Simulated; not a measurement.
# Single-point calculation of Zn$_{3}$Cd$_{2}$Se$_{5}$

System: Zn$_{3}$Cd$_{2}$Se$_{5}$ (I-4m2, 10 atoms in the cell).
Method: DFT PBE, scalar-relativistic, plane waves, PAW, no spin polarisation.

The structure was made by a generator, so it may or may not be a known phase.

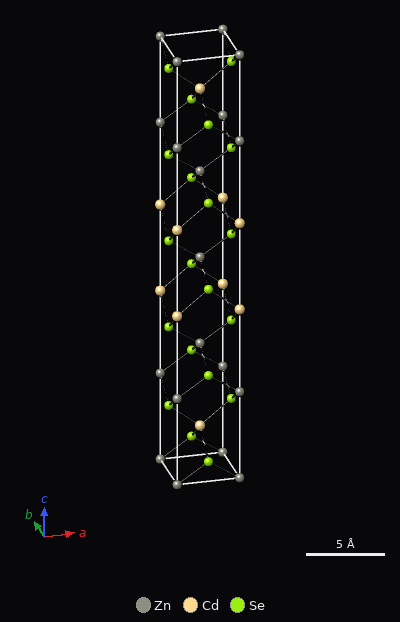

**Figure 1.** The structure as given in the input (ball-and-stick view of the cell 2 times as large as that of the calculation, set on its symmetry axes, seen at an oblique angle). An atom can appear more than once, as a periodic image.

**Input**
```yaml
crystal:
  lattice:
    - [-2.0840041, 2.0840041, 14.9051386]
    - [2.0840041, -2.0840041, 14.9051386]
    - [2.0840041, 2.0840041, -14.9051386]
  atoms:
    - { symbol: Zn, position: [0.203471, 0.203471, 0.0] }
    - { symbol: Zn, position: [0.796529, 0.796529, 0.0] }
    - { symbol: Zn, position: [0.0, 0.0, 0.0] }
    - { symbol: Cd, position: [0.601773, 0.601773, 0.0] }
    - { symbol: Cd, position: [0.398227, 0.398227, 0.0] }
    - { symbol: Se, position: [0.25, 0.75, 0.5] }
    - { symbol: Se, position: [0.84269, 0.34269, 0.5] }
    - { symbol: Se, position: [0.453794, 0.953794, 0.5] }
    - { symbol: Se, position: [0.046206, 0.546206, 0.5] }
    - { symbol: Se, position: [0.65731, 0.15731, 0.5] }
basis:
  ecutwfc: 420
kpoints:
  mp_grid: { grid: [10, 10, 10] }
hamiltonian:
  xc: pbe
scf:
  occupations: { method: gaussian, width: 0.02 }
output:
  forces: false
  stress: false
  eigenvalues: true
  eigenstates:
    kpoints:
      - [0.0, 0.0, 0.0]
      - [-0.006633591, 0.006633591, 0.006633591]
      - [0.006633591, -0.006633591, -0.006633591]
      - [0.006633591, -0.006633591, 0.006633591]
      - [-0.006633591, 0.006633591, -0.006633591]
      - [0.04744453, 0.04744453, -0.04744453]
      - [-0.04744453, -0.04744453, 0.04744453]
      - [0.0, 0.0, 0.009381314]
      - [0.0, 0.0, -0.009381314]
      - [0.028857691, 0.038239006, -0.028857691]
      - [-0.028857691, -0.038239006, 0.028857691]
      - [0.038239006, 0.028857691, -0.028857691]
      - [-0.038239006, -0.028857691, 0.028857691]
      - [0.027392112, 0.027392112, -0.019732301]
      - [-0.027392112, -0.027392112, 0.019732301]
      - [0.0, 0.0, 0.0]
      - [-0.006633591, 0.006633591, 0.006633591]
      - [0.006633591, -0.006633591, -0.006633591]
      - [0.006633591, -0.006633591, 0.006633591]
      - [-0.006633591, 0.006633591, -0.006633591]
      - [0.04744453, 0.04744453, -0.04744453]
      - [-0.04744453, -0.04744453, 0.04744453]
      - [0.0, 0.0, 0.009381314]
      - [0.0, 0.0, -0.009381314]
      - [0.028857691, 0.038239006, -0.028857691]
      - [-0.028857691, -0.038239006, 0.028857691]
      - [0.038239006, 0.028857691, -0.028857691]
      - [-0.038239006, -0.028857691, 0.028857691]
      - [0.027392112, 0.027392112, -0.019732301]
      - [-0.027392112, -0.027392112, 0.019732301]
    e_range: [-2.26965, 2.26965]
checkpoint:
  read: start.run
  write: ck
  compress: false
  write_wavefunctions: false
  write_every: 100000
```

Command:
```bash
dft run input.yaml --threads 4 --pin off --max-ram 8192MiB --backend cpu --events-out ev --progress --plain --runs-dir out
```

**Output**
```
Warning: checkpoint.read: basis.xc_grid differs: saved 2, current 1 (points along each axis for each point of the dense box; where the key is left out runs that use forces, runs that use the stress, dielectric runs by a finite field, finite-displacement phonons, runs of phonons.displacement_patterns under a GGA or a meta-GGA, phonons by method: dfpt, dielectric runs by the response, runs on support functions, runs on PAW files under a meta-GGA or a hybrid on one, runs at kind: all_electron or under a hybrid on a GGA, runs under a text's formulas of a gradient, and runs on PAW files that evaluate rPW86 or Becke's exchange or LYP's correlation can take a finer level, which can go by the root key accuracy; a number is taken as typed: the saved number, typed, holds this deck to the state's level, where the deck is accepted there); the SCF iterates at this deck's level from the saved density; a trajectory continued from that state goes on on another energy surface; basis.xc_grid: 2, typed and accepted, keeps it on the saved one
Warning: checkpoint.read: basis.fft_grid_basis: the saved state records [[1, -1, 0], [0, 1, 0], [1, 0, 1]]; without it this run's FFT boxes would lie on [[1, 0, 1], [0, 1, 1], [0, 0, 1]]; this run lays them on the saved basis, on which the saved density and orbitals are stored
Engine: dft, aarch64-unknown-linux-gnu
Pseudopotentials: kind: paw
Pseudopotential: Zn, paw, valence charge 12, recommended cutoff 420 eV (normal), Zn.paw
Pseudopotential: Cd, paw, valence charge 20, recommended cutoff 420 eV (normal), Cd.paw
Pseudopotential: Se, paw, valence charge 16, recommended cutoff 420 eV (normal), Se.paw
Functional definition: PBE
  parameter kappa = 0.804
  parameter beta = 0.06672455060314922
  exchange = pbe_x(kappa = kappa, mu = beta*pi^2/3)
  correlation = pbe_c(beta = beta)
Crystal: 10 atoms, lattice volume = 258.936 Å³
Basis set: ecut = 420 eV, 5013 PW (Γ), FFT grids on a1−a2, a2, a1+a3
Bands: 94, of which v1, the nominal top of the filled ones, is band 78 counted from 1 (77 counted from 0)
Symmetry: 8 space group operations
Space group: I-4m2 (ITA 119), of the structure as read, at distance tolerance 6.4e-5 Å
k-points: 102 of 1000 (time reversal used)
Non-local potential: Zn, projectors of the file, l = 0: 2, l = 1: 2, l = 2: 3, l = 3: 1
Non-local potential: Cd, projectors of the file, l = 0: 3, l = 1: 2, l = 2: 2, l = 3: 1
Non-local potential: Se, projectors of the file, l = 0: 2, l = 1: 2, l = 2: 3, l = 3: 1
PAW form: soft (Blöchl's): semilocal exchange-correlation on the pseudo side does not see the compensation charge
PAW one-centre angular grid: Zn, 590 points (default); XC on 64 Gauss nodes
PAW one-centre angular grid: Cd, 590 points (default); XC on 64 Gauss nodes
PAW one-centre angular grid: Se, 590 points (default); XC on 64 Gauss nodes
Initial density: read from a saved state, or passed on in memory by an earlier SCF of this step, an earlier step, the calling program or the single point that the run made first
Initial wavefunctions: pseudopotential atomic-orbital guess
Functional: x = pbe(κ = 0.804, μ = 0.2195149727645171), c = pbe(β = 0.06672455060314922)
iter 1 solved again at ethr=5.85e-8 eV; its pass at ethr=3.10e-3 eV (dr2=9.13e-5 eV) is discarded
SCF iter   1: F=—  HF=-53818.077599 eV  |F-HF|=—  |Δ(HF+E_count)|=         —  Δρ=7.03e-6  dr2=8.88e-8  ethr=5.85e-8  ⟨swp⟩=3.1  Hψ=62479  notcnv=0
preconditioner: auto → Resta (q_TF=auto, 2.507 Å⁻¹)  ε∞=4.8  [insulator: Δε(μ)=0.770 eV  Ē_g=11.203 eV  σ=0.020 eV  W_gap=1.00  n_scr=78 (ndim 8)  ℏωp=21.9 eV  f_vac=0.163  D(μ)=0.00/eV (n_scr^D=0)  ε∞_Penn≈4.8]
SCF iter   2: F=-53818.077599 eV  HF=-53818.077599 eV  |F-HF|=8.46e-8  |Δ(HF+E_count)|=   1.07e-7  Δρ=4.10e-6  dr2=3.48e-8  ethr=5.69e-11  ⟨swp⟩=4.9  Hψ=27784  notcnv=0
SCF 1 converged in 2 iterations: F = -53818.077599 eV  dr2 = 3.48e-8
  greatest PAW one-centre occupation: 1.000 electrons in one spin orbital (limit 2), on the Cd atom at site 4 (counted from 0), in its partial waves of l = 0
NSCF: frozen V_eff on 30 k-points
SCF converged after 2 iterations
Free energy (F): -53818.077599 eV
Harris-Foulkes:  -53818.077599 eV  (|F-HF|=8.46e-8)
Internal energy: -53818.077599 eV  (E = F + TS)
E sigma→0 (E₀):  -53818.077599 eV
Fermi energy:    6.978915 eV
--- Per-component energies (eV) ---
  E_band       = -2992.531856
  E_kinetic    = 1993.353769
  E_local      = -26286.659884  (includes V_loc(G=0)·N_el)
  E_nonlocal   = -1067.671460
  E_hartree    = 12318.315450
  E_xc         = -1283.884361
  E_vxc        = -1087.080022  (∫ρ·V_xc dr)
  E_paw        = -23209.716090  (= ΣΔE_a)
  E_vpaw       = -1181.108097  (= ΣTr[D̂ρ^β])
  E_aug_tail   = -0.003950  (compensation charges beyond the density's cutoff)
  E_ewald      = -16281.811074
  E_smearing   = -0.000000  (= −TS)
  E_closure    = 0.000000  (closes the sum)
  Σ components = -53818.077599   (vs F -53818.077599, Δ=0.00e0)
--- Band table (eV; the first three rows and the last of 102) ---
  k-point 0: bands = ["-95.0406", "-95.0406", "-56.1175", "-56.1175", "-56.1173", "-56.1173", "-56.0929", "-56.0929", "-40.1822", "-40.1784", "-40.1723", "-40.1723", "-40.1661", "-40.1192", "-40.1192", "-40.1183", "-40.1183", "-40.1172", "-40.1172", "-40.1162", "-40.1162", "-40.1062", "-40.1062", "-40.1059", "-40.1059", "-40.1036", "-40.1035", "-40.1025", "-40.1025", "-40.1012", "-40.1011", "-40.1006", "-40.1006", "-6.2034", "-6.0180", "-5.8381", "-5.4958", "-5.4592", "-1.1767", "-1.1767", "-1.1757", "-1.1757", "-1.1494", "-1.1000", "-1.0313", "-1.0236", "-0.9292", "-0.9291", "0.2345", "0.2515", "0.2515", "0.3049", "0.3049", "0.3387", "0.3610", "0.3610", "0.3842", "0.4636", "0.4647", "0.5375", "0.5450", "0.5632", "0.5680", "2.5638", "2.5775", "4.3672", "4.3804", "4.6794", "4.6794", "4.8582", "4.8582", "5.6545", "5.6545", "5.9835", "5.9835", "6.4749", "6.5939", "6.5939", "7.3636", "9.4963", "9.6448", "9.9066", "9.9670", "10.1065", "10.3938", "11.1177", "11.1579", "12.4709", "12.4709", "12.4719", "13.6224", "13.6224", "13.9065", "13.9065"]
  k-point 1: bands = ["-95.0406", "-95.0406", "-56.1176", "-56.1176", "-56.1173", "-56.1173", "-56.0929", "-56.0929", "-40.1822", "-40.1784", "-40.1723", "-40.1723", "-40.1661", "-40.1192", "-40.1192", "-40.1183", "-40.1183", "-40.1172", "-40.1172", "-40.1162", "-40.1162", "-40.1062", "-40.1062", "-40.1059", "-40.1059", "-40.1036", "-40.1035", "-40.1025", "-40.1025", "-40.1011", "-40.1011", "-40.1006", "-40.1006", "-6.1364", "-5.9647", "-5.7981", "-5.4878", "-5.4550", "-1.1854", "-1.1784", "-1.1733", "-1.1670", "-1.0991", "-1.0583", "-1.0115", "-1.0072", "-0.9411", "-0.9411", "0.2481", "0.2553", "0.2714", "0.2990", "0.3066", "0.3455", "0.3517", "0.3915", "0.4161", "0.4769", "0.4879", "0.5332", "0.5364", "0.5547", "0.5912", "2.5308", "2.5337", "3.9393", "3.9486", "4.5135", "4.5865", "4.7381", "4.7636", "5.4699", "5.5639", "5.6436", "6.0090", "6.0867", "6.2938", "6.3729", "8.4254", "9.6763", "9.7556", "10.3510", "10.4460", "10.4675", "10.7258", "11.5206", "11.6533", "11.9570", "12.7920", "12.8852", "13.2119", "13.2741", "13.6237", "13.6677"]
  k-point 2: bands = ["-95.0406", "-95.0406", "-56.1176", "-56.1176", "-56.1174", "-56.1174", "-56.0928", "-56.0928", "-40.1822", "-40.1784", "-40.1723", "-40.1723", "-40.1661", "-40.1193", "-40.1192", "-40.1183", "-40.1183", "-40.1172", "-40.1172", "-40.1162", "-40.1162", "-40.1063", "-40.1062", "-40.1059", "-40.1059", "-40.1036", "-40.1035", "-40.1025", "-40.1025", "-40.1011", "-40.1011", "-40.1006", "-40.1006", "-5.9547", "-5.8220", "-5.6935", "-5.4680", "-5.4454", "-1.1627", "-1.1572", "-1.1533", "-1.1324", "-1.0100", "-0.9849", "-0.9836", "-0.9791", "-0.9574", "-0.9574", "0.2731", "0.2786", "0.3091", "0.3170", "0.3245", "0.3389", "0.3980", "0.4546", "0.4653", "0.4994", "0.5109", "0.5207", "0.5285", "0.5470", "0.6500", "2.4078", "2.4531", "3.2521", "3.3259", "4.1021", "4.1138", "4.4689", "4.7029", "4.7104", "5.0343", "5.0664", "5.7758", "5.8600", "5.9539", "6.1906", "9.6290", "9.8650", "10.2298", "11.0310", "11.2316", "11.3681", "11.5636", "11.6370", "12.3029", "12.5392", "12.8910", "12.9153", "13.1200", "13.1577", "13.3367", "13.3611"]
  k-point 101: bands = ["-95.0406", "-95.0406", "-56.1175", "-56.1175", "-56.1173", "-56.1173", "-56.0929", "-56.0929", "-40.1822", "-40.1784", "-40.1723", "-40.1723", "-40.1661", "-40.1192", "-40.1192", "-40.1183", "-40.1183", "-40.1172", "-40.1172", "-40.1162", "-40.1162", "-40.1062", "-40.1062", "-40.1059", "-40.1059", "-40.1036", "-40.1035", "-40.1025", "-40.1025", "-40.1012", "-40.1011", "-40.1006", "-40.1006", "-6.1835", "-6.0738", "-5.7569", "-5.5909", "-5.4093", "-1.1767", "-1.1767", "-1.1758", "-1.1758", "-1.1544", "-1.0940", "-1.0326", "-1.0232", "-0.9292", "-0.9291", "0.2360", "0.2521", "0.2521", "0.3036", "0.3036", "0.3347", "0.3618", "0.3618", "0.3758", "0.4476", "0.4859", "0.5375", "0.5450", "0.5632", "0.5837", "2.2442", "3.3506", "3.3594", "4.6109", "4.6109", "5.0477", "5.0477", "5.3726", "5.3726", "5.5141", "5.5429", "6.3360", "6.3360", "6.3995", "6.3995", "8.3705", "8.3955", "9.7810", "9.9165", "10.2235", "10.2351", "10.4794", "10.5756", "11.9744", "12.0044", "12.7979", "12.7979", "12.8651", "12.8651", "14.1701", "14.8620"]
```

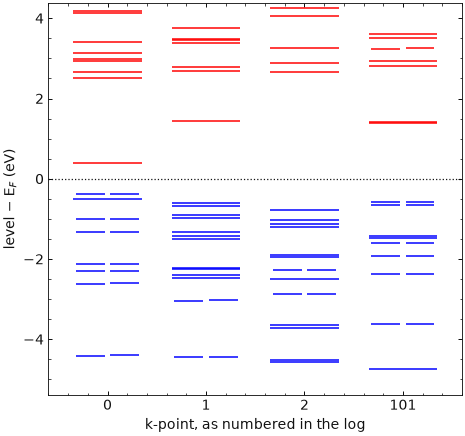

**Figure 2.** Kohn–Sham levels near the Fermi level (dotted) at the few k-points that the log prints; levels within 0.02 eV of each other stand side by side. Among these points the highest filled and lowest empty levels are 0.77 eV apart, which is the gap on the mesh.

**Summary**

| quantity | value |
| --- | --- |
| outcome | converged |
| space group (tolerance 0.01 Å) | I-4m2 (119) |
| electrons treated | 156 |
| free energy | −53818.0776 eV |
| Fermi energy | 6.979 eV |
| gap on the k-point mesh | 0.77 eV |
| hardware | 4 threads of Arm Neoverse N1, 54 GiB of memory available, shared host |
| wall time | 2.4 min (CPU time 9.4 min) |
| peak memory | 1.9 GiB |
